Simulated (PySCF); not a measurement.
# Geometry relaxation of BH₃

The run: geometry relaxation of BH₃. Method and program: RKS PBE0-D4/def2-TZVP, density fitting (PySCF 2.14.0).

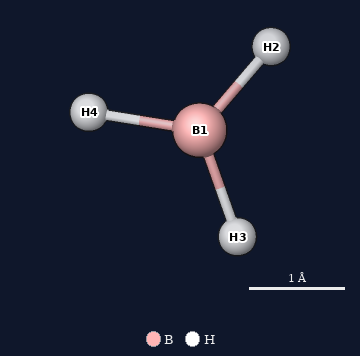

*The starting structure (ball-and-stick view, seen on its broad side; atoms are numbered from 1 in the order of the input).*

The input:
```python
import json, numpy as np
from pyscf import gto, scf, dft, mp, cc
EV, BOHR = 27.211386245988, 0.529177210903
mol = gto.M(atom="""
B -0.850050 0.984954 -0.307723
H -1.288089 0.427142 -1.283802
H -1.429806 0.720900 0.725126
H -0.585025 2.153868 -0.453791
""", basis="def2-tzvp", charge=0, spin=0, max_memory=7225, verbose=0)
def mean_field(mol, dm=None):
    mf = dft.RKS(mol, xc="pbe0").density_fit()
    mf.conv_tol = 1e-9; mf.grids.level = 4
    mf.kernel(dm0=dm)
    if not mf.converged: mf = mf.newton().run(mf.mo_coeff, mf.mo_occ)
    assert mf.converged
    return mf
def d4(mol):
    from pyscf.dispersion.dftd4 import DFTD4Dispersion
    real = gto.M(atom=[(mol.atom_pure_symbol(i), mol.atom_coord(i)) for i in range(4)], unit='B', charge=mol.charge, spin=None, basis='def2-svp', verbose=0)
    r = DFTD4Dispersion(real, xc="pbe0", atm=True).get_dispersion(grad=True); return r["energy"], r["gradient"]
def energy_and_gradient(mol, dm=None):
    mf = mean_field(mol, dm); e, g = d4(mol)
    return mf, (mf.e_tot + e) * EV, (mf.nuc_grad_method().kernel()[:4] + g) * EV / BOHR
out = {}
# rational-function steps on a BFGS-updated Hessian; the first Hessian (eV/A^2) comes from GFN2-xTB
H = np.load("h0.npy"); x = mol.atom_coords(unit="A").ravel(); dm = old = None; trust = 0.2; steps = []
for it in range(90):
    mol.set_geom_(x.reshape(-1, 3), unit="A"); mf, e, g = energy_and_gradient(mol, dm); g = g.ravel(); dm = mf.make_rdm1()
    print(f"relax step {it + 1}: E = {e:.6f} eV, largest force component {abs(g).max():.4f} eV/A", flush=True); steps.append([e, x.reshape(-1, 3).tolist(), (-g).reshape(-1, 3).tolist()])
    if abs(g).max() < 0.008: out['converged'] = True; break
    if old is not None:
        s, z = x - old[0], g - old[1]
        if s @ z > 1e-8: H = H + np.outer(z, z) / (s @ z) - np.outer(H @ s, H @ s) / (s @ H @ s)
        trust = max(0.03, trust / 2) if e > old[2] + 1e-4 else min(0.35, trust * 1.3)
    w, V = np.linalg.eigh(H); w = np.maximum(abs(w), 0.08); f = V.T @ g; M = np.diag(np.append(w, 0.0)); M[-1, :-1] = M[:-1, -1] = f
    dx = V @ (-f / (w - np.linalg.eigvalsh(M)[0])); big = np.linalg.norm(dx.reshape(-1, 3), axis=1).max(); dx *= min(1, trust / big)
    old = (x, g, e); x = x + dx
out.update(energy=e, forces=steps[-1][2], positions=steps[-1][1], steps=steps)
out['s2'] = mf.spin_square()[0]; out['nelec'] = mol.nelec
print(f"Total energy {out['energy']:.6f} eV, <S^2> {out['s2']:.4f}")
json.dump(out, open("out.json", "w"), default=float)
```

Machine: 4 threads of Oxide Virtual Turin-like, 27 GiB of memory available, shared host.

Run as:
```bash
OMP_NUM_THREADS=4 python run.py
```

What the program printed:
```
relax step 1: E = -722.461407 eV, largest force component 2.9511 eV/A
relax step 2: E = -722.896318 eV, largest force component 0.3745 eV/A
relax step 3: E = -722.900839 eV, largest force component 0.6107 eV/A
relax step 4: E = -722.778772 eV, largest force component 2.7910 eV/A
relax step 5: E = -722.887159 eV, largest force component 0.8747 eV/A
relax step 6: E = -722.859535 eV, largest force component 1.5609 eV/A
relax step 7: E = -722.890131 eV, largest force component 0.8690 eV/A
relax step 8: E = -722.900544 eV, largest force component 0.4854 eV/A
relax step 9: E = -722.906328 eV, largest force component 0.0785 eV/A
relax step 10: E = -722.906470 eV, largest force component 0.0098 eV/A
relax step 11: E = -722.906479 eV, largest force component 0.0020 eV/A
```

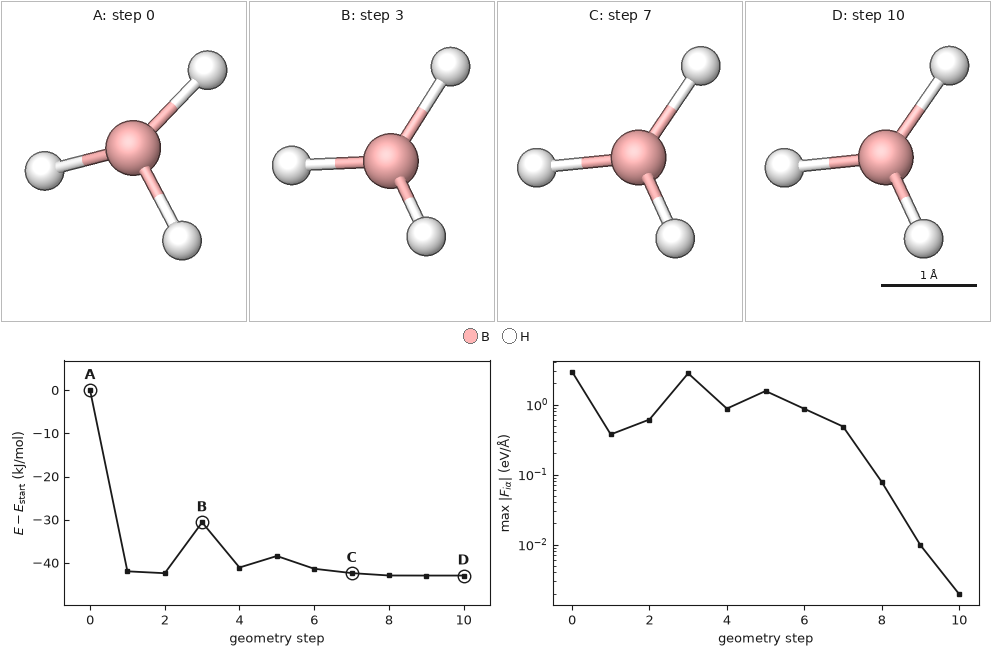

*Frames of the relaxation (ball-and-stick view, seen at a tilt) above the curves, on which the letters mark them (the first geometry is step 0 here and step 1 in the log).*

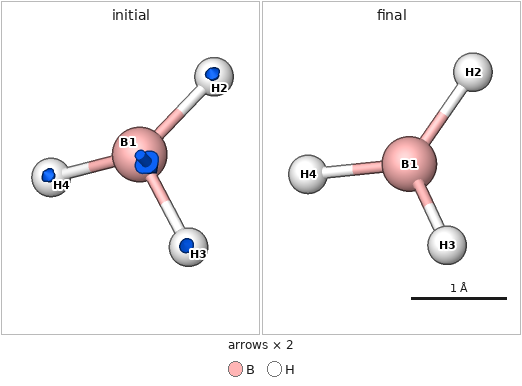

*Before (left) and after (right) the relaxation, at one scale (ball-and-stick view, seen at a tilt). The blue arrows give the displacements, magnified 2 times.*

B1 moves most after the best rigid fit: 0.21 Å. Largest moves by element: B 0.21 Å, H 0.07 Å. Among the contacts that change: B1–H2 1.207 → 1.193 Å. Among the angles that change: H2–B1–H3 114.5° → 120.0°, H2–B1–H4 115.4° → 120.0°. After 10 geometry steps the energy has fallen by 42.9 kJ/mol. Largest force component: 3 eV/Å at the start, 0.002 eV/Å at the end. (Atoms are counted from 1 in the order of the input.)

```
Total energy -722.906479 eV, <S^2> 0.0000
```

Trajectory as extended XYZ (Å, eV, eV/Å), 11 frames, from step=1 to step=11:
```
4
Properties=species:S:1:pos:R:3:forces:R:3 step=1 energy=-722.46141
B    -0.8500    0.9850   -0.3077   -2.9511   1.3260  -0.2449
H    -1.2881    0.4271   -1.2838    0.9706  -0.4365   0.1119
H    -1.4298    0.7209    0.7251    1.0245  -0.4144   0.0179
H    -0.5850    2.1539   -0.4538    0.9560  -0.4751   0.1151
4
Properties=species:S:1:pos:R:3:forces:R:3 step=2 energy=-722.89632
B    -1.0306    1.0684   -0.3287   -0.1108   0.0655  -0.0605
H    -1.2331    0.3805   -1.3041    0.1071   0.2147   0.3220
H    -1.3785    0.6832    0.7622    0.1368   0.0943  -0.3019
H    -0.5108    2.1548   -0.4496   -0.1331  -0.3745   0.0404
4
Properties=species:S:1:pos:R:3:forces:R:3 step=3 energy=-722.90084
B    -1.0321    1.0725   -0.3411   -0.1749  -0.1167   0.6107
H    -1.2675    0.4091   -1.2902   -0.0194  -0.1371  -0.2499
H    -1.3118    0.6593    0.7590    0.0903   0.0905  -0.2919
H    -0.5415    2.1460   -0.4477    0.1039   0.1634  -0.0690
4
Properties=species:S:1:pos:R:3:forces:R:3 step=4 energy=-722.77877
B    -1.0566    1.0595   -0.2781    1.2805   0.4669  -2.7910
H    -1.0772    0.3553   -1.2559   -0.1513  -0.1103   0.3464
H    -1.5931    0.8182    0.6598   -1.1725  -0.5614   2.1364
H    -0.4261    2.0538   -0.4459    0.0433   0.2048   0.3082
4
Properties=species:S:1:pos:R:3:forces:R:3 step=5 energy=-722.88716
B    -1.0418    1.0557   -0.3082    0.4864   0.6678  -0.8747
H    -1.1585    0.3686   -1.2783   -0.0355  -0.1173   0.1000
H    -1.5509    0.7838    0.7053   -0.2426  -0.1879   0.5816
H    -0.4018    2.0788   -0.4389   -0.2082  -0.3626   0.1931
4
Properties=species:S:1:pos:R:3:forces:R:3 step=6 energy=-722.85954
B    -1.0182    1.0961   -0.3211   -0.6541  -1.5609  -0.5005
H    -1.0738    0.3008   -1.2785    0.1466   0.7467   0.7819
H    -1.4618    0.7164    0.7350    0.1883   0.1665  -0.2052
H    -0.5993    2.1736   -0.4555    0.3192   0.6477  -0.0763
4
Properties=species:S:1:pos:R:3:forces:R:3 step=7 energy=-722.89013
B    -1.0230    1.0857   -0.3388   -0.5357  -0.8690   0.2873
H    -1.1701    0.3523   -1.2897    0.1287   0.3048   0.2280
H    -1.3947    0.6860    0.7477    0.1928   0.1860  -0.4039
H    -0.5652    2.1629   -0.4393    0.2142   0.3783  -0.1114
4
Properties=species:S:1:pos:R:3:forces:R:3 step=8 energy=-722.90054
B    -1.0407    1.0602   -0.3230    0.2645   0.4854  -0.3005
H    -1.1519    0.3714   -1.2829   -0.0330  -0.1574  -0.0839
H    -1.5144    0.7545    0.7106   -0.1485  -0.1492   0.3288
H    -0.4460    2.1008   -0.4248   -0.0829  -0.1788   0.0556
4
Properties=species:S:1:pos:R:3:forces:R:3 step=9 energy=-722.90633
B    -1.0369    1.0702   -0.3287   -0.0122   0.0093  -0.0785
H    -1.1474    0.3722   -1.2922    0.0086   0.0101   0.0350
H    -1.4819    0.7196    0.7191   -0.0136  -0.0288   0.0444
H    -0.4867    2.1248   -0.4183    0.0172   0.0094  -0.0008
4
Properties=species:S:1:pos:R:3:forces:R:3 step=10 energy=-722.90647
B    -1.0385    1.0721   -0.3303    0.0038  -0.0070   0.0031
H    -1.1503    0.3764   -1.2941    0.0005   0.0098   0.0073
H    -1.4773    0.7112    0.7197    0.0015   0.0043  -0.0082
H    -0.4867    2.1272   -0.4153   -0.0057  -0.0071  -0.0021
4
Properties=species:S:1:pos:R:3:forces:R:3 step=11 energy=-722.90648
B    -1.0382    1.0718   -0.3300   -0.0010  -0.0020  -0.0002
H    -1.1510    0.3752   -1.2924    0.0002   0.0001  -0.0007
H    -1.4774    0.7137    0.7203   -0.0001   0.0002   0.0010
H    -0.4863    2.1262   -0.4178    0.0009   0.0017  -0.0001
```

Results in brief:

```tsv
quantity	value
outcome	converged
total energy	−722.9065 eV
largest force (length of the vector) at the end	0.002 eV/Å
wall time	10 s (CPU time 33 s)
peak memory	0.51 GiB
```
